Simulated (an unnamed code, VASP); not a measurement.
## PbO in two plane-wave programs

One calculation is typed for both programs; each brings its own data sets. How far apart do they land? The cell is generated by rule, not measured, and may not be a known phase. The cell is taken from a series of VASP runs on this material, whose earlier steps may have relaxed, scaled or displaced it; both programs get it as it stands. Valence electrons are named where the data sets of a main pair hold unlike numbers.

Calculated with the unnamed code; plane waves, with VASP 6.6.1 beside it; band structure at PBE, spin-orbit coupling.

The structure was built from a prototype and need not be the compound's stable phase.

## 1. The structure

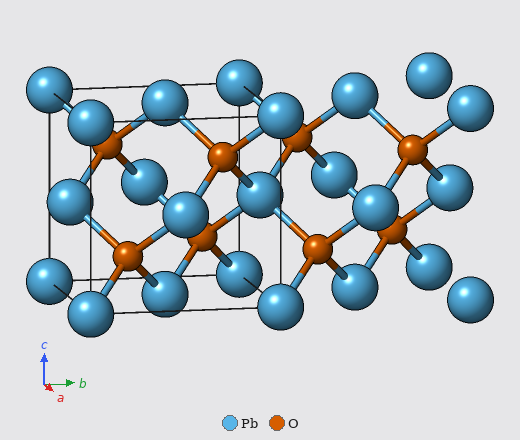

Start, viewed slightly off an axis; lead blue, oxygen orange. 1×2×1 cells are drawn. This picture shows the conventional cell, with its axes. Bonds to atoms that aren't drawn are left out. Some periodic images of atoms are drawn too.

Structure file:

```cif
data_structure
_symmetry_space_group_name_H-M 'F-43m'
_symmetry_Int_Tables_number 216
_cell_length_a 4.9652
_cell_length_b 4.9652
_cell_length_c 4.9652
_cell_angle_alpha 90.000
_cell_angle_beta 90.000
_cell_angle_gamma 90.000
_cell_volume 122.41
loop_
_atom_site_label
_atom_site_type_symbol
_atom_site_symmetry_multiplicity
_atom_site_Wyckoff_symbol
_atom_site_fract_x
_atom_site_fract_y
_atom_site_fract_z
_atom_site_occupancy
Pb1 Pb 4 a 0.00000 0.00000 0.00000 1
O1 O 4 d 0.25000 0.25000 0.75000 1
```

## 2. The unnamed code: band structure, PBE, spin-orbit coupling

The unnamed code runs on its fully relativistic PAW (standard-fr) files.

A single point gives forces, pressure and levels at one fixed geometry, so differences don't come from the geometry; what else differs is listed under the comparison.

input.yaml

```yaml
crystal:
  lattice:
    - [0.0, 2.48261, 2.48261]
    - [2.48261, 0.0, 2.48261]
    - [2.48261, 2.48261, 0.0]
  atoms:
    - { symbol: Pb, position: [0.0, 0.0, 0.0] }
    - { symbol: O, position: [0.25, 0.25, 0.25] }
hamiltonian:
  xc: pbe
  pseudopotentials: { kind: paw_fr }
magnetization:
  noncollinear: true
  spin_orbit: true
kpoints:
  mp_grid: { grid: [10, 10, 10] }
  band_path:
    path:
      - [0.0, 0.0, 0.0]
      - [0.16667, 0.0, 0.16667]
      - [0.33333, 0.0, 0.33333]
      - [0.5, 0.0, 0.5]
      - [0.5, 0.08333, 0.58333]
      - [0.5, 0.18333, 0.68333]
      - [0.5, 0.25, 0.75]
      - [0.45, 0.3, 0.75]
      - [0.40833, 0.34167, 0.75]
      - [0.35, 0.35, 0.7]
      - [0.225, 0.225, 0.45]
      - [0.075, 0.075, 0.15]
      - [0.03333, 0.03333, 0.03333]
      - [0.23333, 0.23333, 0.23333]
      - [0.4, 0.4, 0.4]
      - [0.51667, 0.46667, 0.51667]
      - [0.55833, 0.38333, 0.55833]
      - [0.60833, 0.28333, 0.60833]
      - [0.60833, 0.25, 0.64167]
      - [0.55833, 0.25, 0.69167]
      - [0.51667, 0.25, 0.73333]
      - [0.5, 0.3, 0.7]
      - [0.5, 0.38333, 0.61667]
      - [0.5, 0.48333, 0.51667]
      - [0.475, 0.475, 0.55]
      - [0.425, 0.425, 0.65]
      - [0.38333, 0.38333, 0.73333]
      - [0.59167, 0.18333, 0.59167]
      - [0.55, 0.1, 0.55]
      - [0.5, 0.0, 0.5]
    npoints: 1
scf:
  occupations: { method: gaussian, width: 0.02 }
  n_extra_bands: 14
output:
  forces: true
  stress: true
  eigenvalues: true
```

On the command line:

```sh
$ dft run input.yaml --threads 2 --pin off --max-ram 4608MiB --backend cpu --events-out ev --progress --plain --runs-dir out
```

Numbers of over 12 decimals in the logs are rounded to 6 here.

Log:

```text
scf.n_extra_bands = 14 over 20 filled bands (N_el = 20.0): the run solves 34 bands
Engine: dft, aarch64-unknown-linux-gnu
Pseudopotentials: kind: paw_fr
Pseudopotential: Pb, paw_fr, valence charge 14, recommended cutoff 420 eV (normal), Pb.paw#standard-fr
Pseudopotential: O, paw_fr, valence charge 6, recommended cutoff 420 eV (normal), O.paw#standard-fr
Functional definition: PBE
  parameter kappa = 0.804
  parameter beta = 0.066725
  exchange = pbe_x(kappa = kappa, mu = beta*pi^2/3)
  correlation = pbe_c(beta = beta)
non-collinear run that drives no moment, with spin-orbit: no starting moment large enough to seed its density (crystal.atoms[].spin), no starting occupations that ask for one, no magnetisation constraint and no magnetic field, so the semilocal B_xc is pinned to zero
Crystal: 2 atoms, lattice volume = 30.602 Å³
Basis set: ecut = 420 eV, 609 PW (Γ), exchange–correlation on 48×48×48 points (8 copies of the dense FFT grid, shifted against one another)
Bands: 34, of which v1, the nominal top of the filled ones, is band 20 counted from 1 (19 counted from 0)
Symmetry: 24 space group operations + 24 with time reversal
Magnetic group: BNS 216.75 (UNI 1577), of the structure as read, at distance tolerance 3.1e-5 Å
k-points: 47 of 1000 (time reversal used)
Projection manifold: j_resolved (fully-relativistic pseudo-atomic orbitals)
Non-local potential: Pb, projectors of the file, l = 0: 2, l = 1: 4, l = 2: 4, l = 3: 4
Non-local potential: O, projectors of the file, l = 0: 2, l = 1: 4, l = 2: 2
PAW form: soft (Blöchl's): semilocal exchange-correlation on the pseudo side does not see the compensation charge
PAW one-centre angular grid: Pb, 590 points (default); XC on 96 Gauss nodes
PAW one-centre angular grid: O, 110 points (default); XC on 64 Gauss nodes
Initial density: superposition of atomic densities (chi_scale 0.1, normalization cell, long waves kept (reshape's long-wave potential 0.00 eV rms))
Initial wavefunctions: pseudopotential atomic-orbital guess
Functional: x = pbe(κ = 0.804, μ = 0.219515), c = pbe(β = 0.066725)
SCF iter   1: F=—  HF=-12510.168726 eV  |F-HF|=—  |Δ(HF+E_count)|=         —  Δρ=6.28e-2  dr2=1.39e0  dr2_m=0.00e0 (ungated)  ethr=3.10e-3  |M|=0.00e0 ∫|m|=0.00e0 μB  |m|>n=0.0e0 m-floor=0.0e0 τ_xc=0.0e0  β_m=0.30  ⟨swp⟩=8.2  Hψ=10283  notcnv=0  defer=86
preconditioner: auto → none  [insulator: Δε(μ)=0.208 eV  Ē_g=22.975 eV  σ=0.020 eV  W_gap=0.60  n_scr=14 (ndim 8)  ℏωp=30.0 eV  f_vac=0.000  D(μ)=0.49/eV (n_scr^D=0)  ε∞_Penn≈2.7]
SCF iter   2: F=—  HF=-12509.860346 eV  |F-HF|=—  |Δ(HF+E_count)|=   3.08e-1  Δρ=2.41e-2  dr2=1.04e-1  dr2_m=0.00e0 (ungated)  ethr=3.10e-3  |M|=0.00e0 ∫|m|=0.00e0 μB  |m|>n=0.0e0 m-floor=0.0e0 τ_xc=0.0e0  β_m=0.30  ⟨swp⟩=2.3  Hψ=2653  notcnv=0  defer=328
SCF iter   3: F=—  HF=-12509.845408 eV  |F-HF|=—  |Δ(HF+E_count)|=   1.49e-2  Δρ=1.21e-2  dr2=3.26e-2  dr2_m=0.00e0 (ungated)  ethr=5.22e-4  |M|=0.00e0 ∫|m|=0.00e0 μB  |m|>n=0.0e0 m-floor=0.0e0 τ_xc=0.0e0  β_m=0.43  ⟨swp⟩=3.8  Hψ=2551  notcnv=0  defer=328
SCF iter   4: F=—  HF=-12509.846237 eV  |F-HF|=—  |Δ(HF+E_count)|=   8.29e-4  Δρ=3.82e-3  dr2=1.83e-3  dr2_m=0.00e0 (ungated)  ethr=1.63e-4  |M|=0.00e0 ∫|m|=0.00e0 μB  |m|>n=0.0e0 m-floor=0.0e0 τ_xc=0.0e0  β_m=0.56  ⟨swp⟩=4.0  Hψ=2794  notcnv=0  defer=328
SCF iter   5: F=—  HF=-12509.846857 eV  |F-HF|=—  |Δ(HF+E_count)|=   6.20e-4  Δρ=8.15e-4  dr2=1.51e-4  dr2_m=0.00e0 (ungated)  ethr=9.13e-6  |M|=0.00e0 ∫|m|=0.00e0 μB  |m|>n=0.0e0 m-floor=0.0e0 τ_xc=0.0e0  β_m=0.66  ⟨swp⟩=2.2  Hψ=1929  notcnv=0  defer=328
SCF iter   6: F=—  HF=-12509.846825 eV  |F-HF|=—  |Δ(HF+E_count)|=   3.15e-5  Δρ=1.17e-4  dr2=3.35e-6  dr2_m=0.00e0 (ungated)  ethr=7.57e-7  |M|=0.00e0 ∫|m|=0.00e0 μB  |m|>n=0.0e0 m-floor=0.0e0 τ_xc=0.0e0  β_m=0.75  ⟨swp⟩=2.6  Hψ=2050  notcnv=0  defer=328
SCF iter   7: F=—  HF=-12509.846823 eV  |F-HF|=—  |Δ(HF+E_count)|=   2.20e-6  Δρ=1.04e-5  dr2=1.49e-8  dr2_m=0.00e0 (ungated)  ethr=5.00e-10  |M|=0.00e0 ∫|m|=0.00e0 μB  |m|>n=0.0e0 m-floor=0.0e0 τ_xc=0.0e0  β_m=0.83  ⟨swp⟩=12.5  Hψ=11110  notcnv=0
SCF iter   8: F=-12509.846823 eV  HF=-12509.846823 eV  |F-HF|=3.46e-11  |Δ(HF+E_count)|=   1.54e-8  Δρ=1.31e-6  dr2=4.00e-10  dr2_m=0.00e0 (ungated)  ethr=7.44e-11  |M|=0.00e0 ∫|m|=0.00e0 μB  |m|>n=0.0e0 m-floor=0.0e0 τ_xc=0.0e0  ⟨swp⟩=2.0  Hψ=4284  notcnv=0
SCF 1 converged in 8 iterations: F = -12509.846823 eV  dr2 = 4.00e-10
  greatest PAW one-centre occupation: 0.979 electrons in one spin orbital (limit 2), on the Pb atom at site 0 (counted from 0), in its partial waves of l = 2
NSCF: frozen V_eff on 30 k-points
SCF converged after 8 iterations
Magnetization: |M| = 0.0000 μB,  M = (+0.0000, +0.0000, +0.0000) μB
Absolute magnetization: 0.0000 μB (∫|m|)
  site 0: m = (+0.0000, +0.0000, +0.0000) μB, |m| = 0.0000 μB  (R = 0.89 Å)
  site 1: m = (+0.0000, +0.0000, +0.0000) μB, |m| = 0.0000 μB  (R = 0.89 Å)
Free energy (F): -12509.846823 eV
Harris-Foulkes:  -12509.846823 eV  (|F-HF|=3.46e-11)
Internal energy: -12509.846717 eV  (E = F + TS)
E sigma→0 (E₀):  -12509.846770 eV
Entropy (-TS):   -0.000106 eV (-0.053 meV/atom)
Fermi energy:    14.218242 eV
--- Per-component energies (eV) ---
  E_band       = 21.711132
  E_kinetic    = 476.914410
  E_local      = -1242.105554  (includes V_loc(G=0)·N_el)
  E_nonlocal   = 400.577739
  E_hartree    = 495.197037
  E_xc         = -298.474881
  E_vxc        = -231.956350  (∫ρ·V_xc dr)
  E_paw        = -10604.197447  (= ΣΔE_a)
  E_vpaw       = -372.115957  (= ΣTr[D̂ρ^β])
  E_aug_tail   = 0.002427  (compensation charges beyond the density's cutoff)
  E_ewald      = -1737.760447
  E_smearing   = -0.000106  (= −TS)
  E_closure    = 0.000000  (closes the sum)
  Σ components = -12509.846823   (vs F -12509.846823, Δ=0.00e0)
--- Forces (eV/Å), atoms counted from 1 ---
  atom   1  Pb    -0.00000000     0.00000000     0.00000000
  atom   2  O      0.00000000    -0.00000000     0.00000000
  max |Σ_I F_I| component: 1.85e-16 eV/Å
--- Stress (GPa, compression-positive) ---
       53.416567       0.000000      -0.000000
       -0.000000      53.416567       0.000000
        0.000000       0.000000      53.416567
  P = ⅓ Tr σ = 53.4166 GPa (534.166 kbar)
--- Band table (eV; the first three rows and the last of 47) ---
  k-point 0: bands = [... 16 lower, 9.7666, 9.7666, 9.7666, 9.7666, 18.1107, 18.1107, 21.0343, 21.0343, ... 10 higher]
  k-point 1: bands = [... 16 lower, 9.6681, 9.7173, 9.9331, 9.9331, 17.9220, 17.9220, 20.2506, 20.2506, ... 10 higher]
  k-point 2: bands = [... 16 lower, 9.4607, 9.5398, 10.3143, 10.3143, 17.1727, 17.1727, 19.6844, 19.6844, ... 10 higher]
  k-point 46: bands = [... 16 lower, 7.3577, 7.5941, 14.2585, 14.2749, 15.2171, 15.2714, 17.5419, 18.7903, ... 10 higher]
```

Wall time 16 s (2 threads of Arm Neoverse N1, shared host); peak memory 0.43 GiB; 31 s of CPU time.

Reading the cycles: dr2 is the Hartree energy of the density residual (eV), the measure of convergence; HF is the Harris–Foulkes estimate of the energy, which meets the free energy F at convergence.

## 3. VASP: band structure, PBE, spin-orbit coupling

The same cell, functional, mesh and smearing now go to VASP, with its own data sets.

Lines of VASP's logs that name or quote its potential files are left out.

INCAR

```
SYSTEM = PbO
PREC = Accurate
ENCUT = 520
EDIFF = 1E-06
NELM = 100
ISMEAR = 0
SIGMA = 0.02
LREAL = .FALSE.
ALGO = Normal
GGA = PE
LNONCOLLINEAR = .TRUE.
MAGMOM = 0 0 0 0 0 0
NBANDS = 32
GGA_COMPAT = .FALSE.
LASPH = .TRUE.
LSORBIT = .TRUE.
LORBIT = 11
LWAVE = .FALSE.
LCHARG = .FALSE.
KPAR = 4
ISIF = 2
```

POSCAR

```
PbO
1.0
    0.0000000000      2.4826100000      2.4826100000
    2.4826100000      0.0000000000      2.4826100000
    2.4826100000      2.4826100000      0.0000000000
Pb O
1 1
Direct
    0.0000000000      0.0000000000      0.0000000000
    0.2500000000      0.2500000000      0.2500000000
```

KPOINTS

```
Automatic mesh
0
Gamma
10 10 10
0 0 0
```

KPOINTS_OPT

```
Line mode
16
Line-mode
Reciprocal
  0.00000000   0.00000000   0.00000000 GAMMA
  0.50000000   0.00000000   0.50000000 X

  0.50000000   0.00000000   0.50000000 X
  0.50000000   0.25000000   0.75000000 W

  0.50000000   0.25000000   0.75000000 W
  0.37500000   0.37500000   0.75000000 K

  0.37500000   0.37500000   0.75000000 K
  0.00000000   0.00000000   0.00000000 GAMMA

  0.00000000   0.00000000   0.00000000 GAMMA
  0.50000000   0.50000000   0.50000000 L

  0.50000000   0.50000000   0.50000000 L
  0.62500000   0.25000000   0.62500000 U

  0.62500000   0.25000000   0.62500000 U
  0.50000000   0.25000000   0.75000000 W

  0.50000000   0.25000000   0.75000000 W
  0.50000000   0.50000000   0.50000000 L

  0.50000000   0.50000000   0.50000000 L
  0.37500000   0.37500000   0.75000000 K

  0.62500000   0.25000000   0.62500000 U
  0.50000000   0.00000000   0.50000000 X
```

Potentials, in the order of the species: Pb_d and O (PBE family, release 64).

On the command line:

```sh
$ mpirun -np 4 vasp_ncl
```

Log:

```text
[banner, memory and clock lines left out]
running    4 mpi-ranks, on    1 nodes
 distrk:  each k-point on    1 cores,    4 groups
 distr:  one band on    1 cores,    1 groups

 POSCAR found type information on POSCAR PbO
 POSCAR found :  2 types and       2 ions
 LDA part: xc-table for (Slater+PW92), standard interpolation
 POSCAR, INCAR and KPOINTS ok, starting setup
 FFT: planning ... GRIDC
 FFT: planning ... GRID_SOFT
 FFT: planning ... GRID
 WAVECAR not read
 entering main loop
       N       E                     dE             d eps       ncg     rms          rms(c)
DAV:   1     0.249266743941E+03    0.24927E+03   -0.97247E+03  4744   0.161E+03
DAV:   2     0.191551446927E+02   -0.23011E+03   -0.21580E+03  4904   0.453E+02
DAV:   3    -0.990131926683E+01   -0.29056E+02   -0.28353E+02  5552   0.173E+02
DAV:   4    -0.110953465264E+02   -0.11940E+01   -0.11923E+01  5504   0.368E+01
DAV:   5    -0.111443250075E+02   -0.48978E-01   -0.48975E-01  6704   0.751E+00    0.904E+00
DAV:   6    -0.896435868707E+01    0.21800E+01   -0.90269E+00  7792   0.403E+01    0.312E+00
DAV:   7    -0.892293105434E+01    0.41428E-01   -0.11176E+00  6096   0.105E+01    0.141E+00
DAV:   8    -0.891639265704E+01    0.65384E-02   -0.16618E-01  6680   0.415E+00    0.489E-01
DAV:   9    -0.891162674080E+01    0.47659E-02   -0.18542E-02  7472   0.173E+00    0.162E-01
DAV:  10    -0.891176641991E+01   -0.13968E-03   -0.24066E-03  5320   0.397E-01    0.889E-02
DAV:  11    -0.891176634144E+01    0.78478E-07   -0.18355E-04  7192   0.185E-01    0.257E-02
DAV:  12    -0.891178586482E+01   -0.19523E-04   -0.27991E-04  7160   0.146E-01    0.437E-02
DAV:  13    -0.891175830300E+01    0.27562E-04   -0.77158E-05  7336   0.121E-01    0.138E-02
DAV:  14    -0.891175706014E+01    0.12429E-05   -0.92684E-06  5056   0.223E-02    0.443E-03
DAV:  15    -0.891175623074E+01    0.82940E-06   -0.10541E-06  4336   0.163E-02
   1 F= -.89117562E+01 E0= -.89117038E+01  d E =-.104872E-03  mag=    -0.0000     0.0000     0.0000
 Start KPOINTS_OPT (optional k-point list driver)
k-point batch [1-73\160]
       N       E                     dE             ncg
DAV:   1     0.134736022618E+05   -0.24379E+05     4752
DAV:   2    -0.275104606676E+04   -0.16225E+05     4872
DAV:   3    -0.473961945957E+04   -0.19886E+04     5616
DAV:   4    -0.482384805607E+04   -0.84229E+02     5504
DAV:   5    -0.482732148656E+04   -0.34734E+01     6904
DAV:   6    -0.482740329096E+04   -0.81804E-01     5952
DAV:   7    -0.482740529549E+04   -0.20045E-02     6944
DAV:   8    -0.482740531262E+04   -0.17128E-04     5136
DAV:   9    -0.482740531311E+04   -0.48528E-06     3816
[...]
k-point batch [147-160\160]
       N       E                     dE             ncg
DAV:   1     0.475180302886E+05   -0.87334E+04      896
DAV:   2     0.444829349105E+05   -0.30351E+04      968
DAV:   3     0.441313251770E+05   -0.35161E+03     1064
DAV:   4     0.441166442843E+05   -0.14681E+02     1096
DAV:   5     0.441160361084E+05   -0.60818E+00     1328
DAV:   6     0.441160203565E+05   -0.15752E-01     1152
DAV:   7     0.441160199366E+05   -0.41987E-03     1352
DAV:   8     0.441160199331E+05   -0.35103E-05     1048
DAV:   9     0.441160199330E+05   -0.82560E-07      720
```

(Part 1 of 2 ends here.)

[Lines on the potential files, build, host, timing and source positions are cut from VASP's logs without a mark.]

[Logs are printed without paths, hosts, clocks, repeated set-up lines and the standing remarks that a program may print on its own settings, such as how far it seeks lower states.]

[Hosts, paths, dates, database ids (printed as entryN), source tags and the programs' standing remarks are cut or masked in the printed files.]
